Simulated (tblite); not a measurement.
## Geometry relaxation, with input and output: CH8F2Si3 (part 1 of 2)

The run: geometry relaxation of CH8F2Si3, SMILES FC(F)[SiH]([SiH3])[SiH3]. Method and program: GFN2-xTB geometry optimisation, gas phase (tblite 0.8.0).

It belongs to a series of runs on one base structure; here: constitutional isomer.

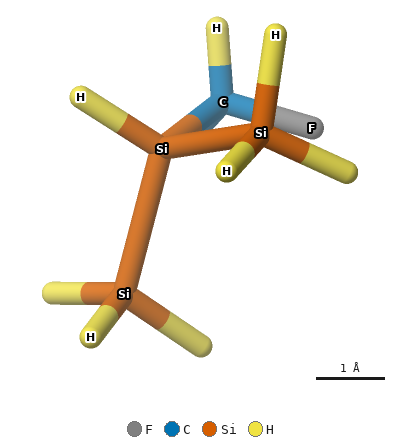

Fig. 1: The input geometry (stick view, seen at a tilt). Bond lengths as drawn: C–F 1.38 to 1.40 Å, C–H 1.09 Å, C–Si 1.88 Å, H–Si 1.45 to 1.49 Å and Si–Si 2.24 to 2.25 Å.

Input file:
```
{"job": {"kind": "relax", "xc": "GFN2-xTB", "basis": "xTB"}, "charge": 0, "multiplicity": 1}
F     -0.883300     1.193500     1.666500
C     -0.391900     1.736100     0.477500
F      0.739100     2.484700     0.740400
Si     0.000900     0.246100    -0.592500
Si    -1.635600    -1.232200    -0.124100
Si     2.013400    -0.608500    -0.114300
H     -1.190300     2.270400    -0.040500
H     -0.046900     0.576100    -1.999700
H     -2.881300    -0.566400    -0.555600
H     -1.457400    -2.503400    -0.823700
H     -1.712600    -1.374800     1.320900
H      2.987900     0.405500    -0.574800
H      2.205700    -0.721200     1.355700
H      2.251700    -1.906200    -0.758000
```

The first line tells a small driver script what to run in tblite; the rest is the geometry in Å.

Hardware: 1 CPU thread, shared host.

Run as:
```bash
OMP_NUM_THREADS=1 python <driver script> task.json out
```

What the program printed:
```
step      E/eV     max force
  0    -566.59238    1.541
  1    -566.72565    1.073
  2    -566.92420    0.929
  3    -566.97022    0.686
  4    -567.01205    0.423
  5    -567.03056    0.406
  6    -567.06549    0.412
  7    -567.09130    0.461
  8    -567.11561    0.427
  9    -567.13318    0.292
 10    -567.14377    0.278
 11    -567.15040    0.287
 12    -567.15543    0.168
 13    -567.15794    0.133
 14    -567.15957    0.101
 15    -567.16153    0.177
 16    -567.16418    0.212
 17    -567.16704    0.175
 18    -567.16903    0.109
 19    -567.16997    0.075
 20    -567.17048    0.056
 21    -567.17109    0.083
 22    -567.17196    0.093
 23    -567.17295    0.112
 24    -567.17391    0.116
 25    -567.17476    0.087
 26    -567.17554    0.066
 27    -567.17625    0.064
 28    -567.17687    0.052
 29    -567.17751    0.073
 30    -567.17834    0.080
 31    -567.17945    0.089
 32    -567.18065    0.100
 33    -567.18169    0.081
 34    -567.18246    0.061
 35    -567.18300    0.056
 36    -567.18336    0.047
 37    -567.18357    0.046
 38    -567.18371    0.041
 39    -567.18387    0.040
 40    -567.18403    0.037
 41    -567.18414    0.024
 42    -567.18418    0.019
 43    -567.18421    0.018
 44    -567.18426    0.023
 45    -567.18436    0.041
 46    -567.18455    0.058
 47    -567.18483    0.064
 48    -567.18513    0.046
 49    -567.18531    0.031
 50    -567.18542    0.026
 51    -567.18555    0.033
 52    -567.18574    0.053
 53    -567.18610    0.073
 54    -567.18660    0.084
 55    -567.18712    0.068
 56    -567.18754    0.038
 57    -567.18774    0.035
 58    -567.18784    0.028
 59    -567.18791    0.023
 60    -567.18801    0.039
 61    -567.18813    0.037
 62    -567.18839    0.037
 63    -567.18849    0.029
 64    -567.18857    0.016
 65    -567.18859    0.011
 66    -567.18862    0.012
 67    -567.18864    0.019
 68    -567.18869    0.023
 69    -567.18874    0.019
 70    -567.18879    0.014
 71    -567.18881    0.014
 72    -567.18884    0.018
 73    -567.18887    0.019
 74    -567.18892    0.023
 75    -567.18898    0.028
 76    -567.18903    0.024
 77    -567.18908    0.020
 78    -567.18913    0.017
 79    -567.18918    0.013
 80    -567.18922    0.019
 81    -567.18925    0.016
 82    -567.18927    0.016
 83    -567.18930    0.018
 84    -567.18936    0.017
 85    -567.18940    0.013
 86    -567.18943    0.011
 87    -567.18944    0.011
 88    -567.18945    0.007
```

Trajectory as extended XYZ (Å, eV, eV/Å), 16 of the 89 frames kept, from step=0 to step=88:
```
14
Properties=species:S:1:pos:R:3:forces:R:3 step=0 energy=-566.59238
F    -0.8833    1.1935    1.6665    0.3970   1.0490  -0.4620
C    -0.3919    1.7361    0.4775    0.2530  -0.3290   0.3110
F     0.7391    2.4847    0.7404   -1.2160  -0.1140   0.1140
Si    0.0009    0.2461   -0.5925    0.2140  -1.1440  -0.8930
Si   -1.6356   -1.2322   -0.1241   -0.9660  -0.0480   0.0410
Si    2.0134   -0.6085   -0.1143    1.3940   0.1850   0.6310
H    -1.1903    2.2704   -0.0405    0.1330   0.8500   0.7300
H    -0.0469    0.5761   -1.9997   -0.0720   0.5270  -0.4360
H    -2.8813   -0.5664   -0.5556   -0.0740  -0.3450   0.0410
H    -1.4574   -2.5034   -0.8237   -0.0760   0.0200   0.0950
H    -1.7126   -1.3748    1.3209   -0.1020  -0.3000   0.0870
H     2.9879    0.4055   -0.5748    0.1020  -0.3670   0.0530
H     2.2057   -0.7212    1.3557    0.0170  -0.1280  -0.3960
H     2.2517   -1.9062   -0.7580   -0.0020   0.1440   0.0840
14
Properties=species:S:1:pos:R:3:forces:R:3 step=6 energy=-567.06549
F    -0.8619    1.2823    1.6657    0.0500  -0.0590  -0.2690
C    -0.4065    1.7026    0.4347    0.0840   0.1820   0.2990
F     0.6669    2.4975    0.7360    0.0570  -0.1860  -0.2100
Si    0.0269    0.1408   -0.6785   -0.1750   0.3520   0.1230
Si   -1.7215   -1.2453   -0.1132   -0.2330   0.0790  -0.0970
Si    2.1219   -0.5879   -0.0869    0.2610   0.1740   0.1600
H    -1.1740    2.3832    0.0473   -0.0860  -0.0410  -0.1050
H    -0.0569    0.6770   -2.0555    0.0010   0.0770   0.1300
H    -2.9817   -0.6202   -0.5631    0.0490  -0.2730   0.1180
H    -1.4989   -2.5217   -0.8010   -0.1630  -0.0170   0.0790
H    -1.7494   -1.4452    1.3378   -0.1110  -0.1000  -0.1150
H     3.1078    0.3902   -0.5860    0.0420  -0.2900   0.1520
H     2.2404   -0.7575    1.3797    0.0770   0.0160  -0.3470
H     2.2864   -1.8963   -0.7392    0.1460   0.0870   0.0820
14
Properties=species:S:1:pos:R:3:forces:R:3 step=12 energy=-567.15543
F    -0.8523    1.2912    1.6479    0.0340   0.0800   0.0410
C    -0.4147    1.7310    0.4256    0.0300  -0.0120   0.0680
F     0.6969    2.4795    0.6827   -0.0070   0.0320  -0.0140
Si    0.0084    0.1725   -0.6646    0.0060  -0.1050  -0.0290
Si   -1.7649   -1.2407   -0.1277    0.0430   0.0130  -0.0380
Si    2.1538   -0.5482   -0.0895   -0.1510   0.0600  -0.0430
H    -1.1854    2.4198    0.0535    0.0410  -0.0110  -0.0380
H    -0.0610    0.7506   -2.0285    0.0040  -0.0230   0.0940
H    -3.0668   -0.7143   -0.5427   -0.0500  -0.0270   0.0090
H    -1.5756   -2.5381   -0.7724   -0.0110  -0.0610  -0.0930
H    -1.8095   -1.5069    1.3080   -0.0430   0.0220   0.0380
H     3.2228    0.3296   -0.5555    0.0670   0.0410   0.0200
H     2.2938   -0.7676    1.3471    0.0180   0.0700   0.0810
H     2.3538   -1.8589   -0.7061    0.0190  -0.0810  -0.0960
14
Properties=species:S:1:pos:R:3:forces:R:3 step=18 energy=-567.16903
F    -0.8348    1.3325    1.6730    0.0090   0.0350   0.0330
C    -0.4016    1.7291    0.4377    0.0000   0.0080  -0.0460
F     0.7082    2.4891    0.6646    0.0610  -0.0170  -0.0130
Si   -0.0046    0.1548   -0.6482    0.0670  -0.0060   0.0860
Si   -1.7804   -1.2613   -0.1405   -0.0130  -0.0430   0.0280
Si    2.1504   -0.5435   -0.0974    0.0460  -0.0660  -0.0170
H    -1.1650    2.4105    0.0372   -0.0260  -0.0240   0.0150
H    -0.0618    0.7573   -1.9943   -0.0190  -0.0040  -0.0360
H    -3.0944   -0.7493   -0.5331   -0.0450   0.0080  -0.0430
H    -1.5967   -2.5549   -0.8078   -0.0010   0.0350   0.0040
H    -1.8401   -1.5043    1.3026    0.0020  -0.0320  -0.0290
H     3.2483    0.3228   -0.5312   -0.0340   0.0270  -0.0250
H     2.3044   -0.7274    1.3474   -0.0220  -0.0080   0.0020
H     2.3672   -1.8559   -0.7321   -0.0250   0.0870   0.0410
14
Properties=species:S:1:pos:R:3:forces:R:3 step=23 energy=-567.17295
F    -0.8234    1.3579    1.6854    0.0330   0.0020   0.0030
C    -0.3939    1.7305    0.4401    0.0050  -0.0150   0.0300
F     0.7249    2.4846    0.6515   -0.0330   0.0040  -0.0390
Si    0.0043    0.1473   -0.6306   -0.1070   0.0050  -0.0340
Si   -1.7902   -1.2657   -0.1424   -0.0070   0.0420  -0.0210
Si    2.1593   -0.5439   -0.0947    0.0040   0.0560   0.0380
H    -1.1648    2.4017    0.0364    0.0530   0.0190   0.0000
H    -0.0681    0.7488   -1.9835   -0.0030  -0.0440   0.0480
H    -3.1091   -0.7578   -0.5445    0.0530  -0.0150  -0.0010
H    -1.6009   -2.5528   -0.8195   -0.0010   0.0200   0.0060
H    -1.8488   -1.5178    1.2986   -0.0190  -0.0330  -0.0200
H     3.2441    0.3338   -0.5357   -0.0100   0.0210  -0.0150
H     2.3004   -0.7211    1.3515    0.0140  -0.0220   0.0090
H     2.3657   -1.8461   -0.7348    0.0180  -0.0400  -0.0040
14
Properties=species:S:1:pos:R:3:forces:R:3 step=29 energy=-567.17751
F    -0.7919    1.3927    1.7094    0.0250  -0.0010  -0.0220
C    -0.3829    1.7298    0.4484    0.0140   0.0330   0.0010
F     0.7439    2.4821    0.6159    0.0260   0.0070   0.0030
Si   -0.0096    0.1345   -0.6056    0.0490   0.0070  -0.0290
Si   -1.8053   -1.2675   -0.1477   -0.0090  -0.0130  -0.0040
Si    2.1627   -0.5326   -0.0856   -0.0370   0.0200   0.0110
H    -1.1472    2.4010    0.0361   -0.0370   0.0200   0.0210
H    -0.0806    0.7238   -1.9603   -0.0090  -0.0110  -0.0060
H    -3.1193   -0.7716   -0.5640   -0.0190   0.0330  -0.0020
H    -1.6070   -2.5424   -0.8359    0.0200  -0.0560  -0.0430
H    -1.8737   -1.5530    1.2830   -0.0380  -0.0190   0.0540
H     3.2322    0.3580   -0.5455   -0.0450  -0.0080   0.0280
H     2.3055   -0.7216    1.3604    0.0360   0.0040  -0.0200
H     2.3727   -1.8337   -0.7307    0.0230  -0.0150   0.0060
14
Properties=species:S:1:pos:R:3:forces:R:3 step=35 energy=-567.18300
F    -0.7314    1.4311    1.7293    0.0070  -0.0130   0.0020
C    -0.3625    1.7442    0.4508   -0.0050  -0.0030  -0.0310
F     0.7765    2.4880    0.5690    0.0110   0.0040  -0.0070
Si   -0.0270    0.1227   -0.5820    0.0010  -0.0160   0.0360
Si   -1.8282   -1.2890   -0.1508    0.0170  -0.0150   0.0140
Si    2.1509   -0.5237   -0.0710    0.0090  -0.0510  -0.0190
H    -1.1350    2.4162    0.0534   -0.0140  -0.0010   0.0190
H    -0.1024    0.6865   -1.9450   -0.0040   0.0180  -0.0370
H    -3.1298   -0.7694   -0.5862    0.0180  -0.0110   0.0170
H    -1.6040   -2.5472   -0.8741   -0.0180   0.0370   0.0270
H    -1.9327   -1.6089    1.2758   -0.0190   0.0030  -0.0530
H     3.1900    0.3916   -0.5423    0.0040   0.0300   0.0050
H     2.3388   -0.7221    1.3661    0.0000   0.0180   0.0340
H     2.3962   -1.8204   -0.7150   -0.0070   0.0010  -0.0070
14
Properties=species:S:1:pos:R:3:forces:R:3 step=41 energy=-567.18414
F    -0.7139    1.4334    1.7319    0.0150  -0.0030  -0.0070
C    -0.3587    1.7466    0.4486    0.0050  -0.0120  -0.0030
F     0.7829    2.4893    0.5541   -0.0120   0.0010  -0.0050
Si   -0.0260    0.1195   -0.5775   -0.0120   0.0140  -0.0160
Si   -1.8282   -1.2899   -0.1512   -0.0010   0.0090  -0.0020
Si    2.1524   -0.5285   -0.0671    0.0070   0.0050   0.0060
H    -1.1361    2.4199    0.0621    0.0030  -0.0180   0.0060
H    -0.1082    0.6798   -1.9455    0.0050  -0.0040   0.0130
H    -3.1281   -0.7703   -0.5867   -0.0060   0.0080  -0.0020
H    -1.6072   -2.5436   -0.8773   -0.0020  -0.0060  -0.0030
H    -1.9525   -1.6229    1.2676   -0.0010   0.0000   0.0110
H     3.1771    0.4048   -0.5383    0.0030   0.0000   0.0030
H     2.3453   -0.7167    1.3726   -0.0070   0.0030  -0.0030
H     2.4004   -1.8220   -0.7155    0.0020   0.0040   0.0020
14
Properties=species:S:1:pos:R:3:forces:R:3 step=47 energy=-567.18483
F    -0.6823    1.4238    1.7350   -0.0010  -0.0170   0.0240
C    -0.3518    1.7378    0.4461   -0.0050   0.0330   0.0300
F     0.7810    2.4944    0.5334    0.0280   0.0050  -0.0150
Si   -0.0268    0.1164   -0.5805    0.0210  -0.0600   0.0010
Si   -1.8344   -1.2870   -0.1512   -0.0180  -0.0110  -0.0040
Si    2.1539   -0.5245   -0.0637   -0.0140   0.0230   0.0010
H    -1.1410    2.4016    0.0716   -0.0430   0.0130  -0.0070
H    -0.1061    0.6786   -1.9454   -0.0020   0.0050  -0.0240
H    -3.1337   -0.7624   -0.5886    0.0220  -0.0020   0.0070
H    -1.6144   -2.5410   -0.8795   -0.0070   0.0110   0.0020
H    -1.9671   -1.6292    1.2663    0.0090   0.0190  -0.0160
H     3.1757    0.4143   -0.5307    0.0020  -0.0050   0.0020
H     2.3400   -0.7075    1.3773   -0.0040  -0.0040  -0.0010
H     2.4064   -1.8159   -0.7123    0.0110  -0.0110   0.0010
```

Time and hardware: the GFN2-xTB geometry optimisation behind this (14 atoms in its input) took 1 s on one thread of Arm Neoverse N1, with a peak memory of 0.18 GiB. The machine was shared with other jobs, which can slow a run.
